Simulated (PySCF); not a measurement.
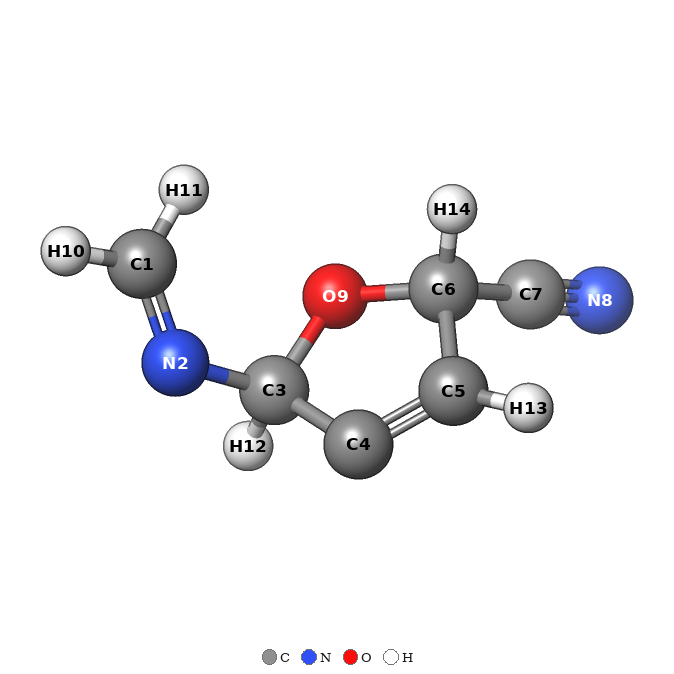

Charge 0, doublet. The computed structure is the end point of a GFN2-xTB optimisation. No frequency run is at hand to confirm it as a minimum. Method: UKS B3LYP, pcH-1 on C H N O, non-relativistic (PySCF 2.14.0). Fermi-contact and spin-dipolar terms alone, no spin-orbit part.

**Which nucleus has the largest dipolar (anisotropic) hyperfine coupling?**

13C at C4: principal values −78.2, −56.7, 134.9 MHz.

List the isotropic and dipolar parts for the nuclei with the largest dipolar parts, one of each equivalent set.

| atom | isotope | a_iso (MHz) | dipolar part (MHz) |
| --- | --- | --- | --- |
| C4 | 13C | 478.4 | −78.2, −56.7, 134.9 |
| C5 | 13C | 30.5 | −21.3, 1.4, 19.9 |
| O9 | 17O | −2.8 | −14.1, 6.8, 7.3 |
| C6 | 13C | 76.2 | −7.6, −6.3, 13.9 |
| C3 | 13C | 52.8 | −7.3, −6.1, 13.4 |
| H12 | 1H | 4.9 | −6.9, −5.1, 12.0 |
| H13 | 1H | 40.6 | −6.0, −4.7, 10.7 |
| H14 | 1H | −10.3 | −4.0, −1.8, 5.8 |

Cost: the PySCF run behind this (14 atoms in its input) took 2 min of wall time on one thread of Arm Neoverse N1, with a peak memory of 1.1 GiB. The host was shared with other jobs, which can slow a run.
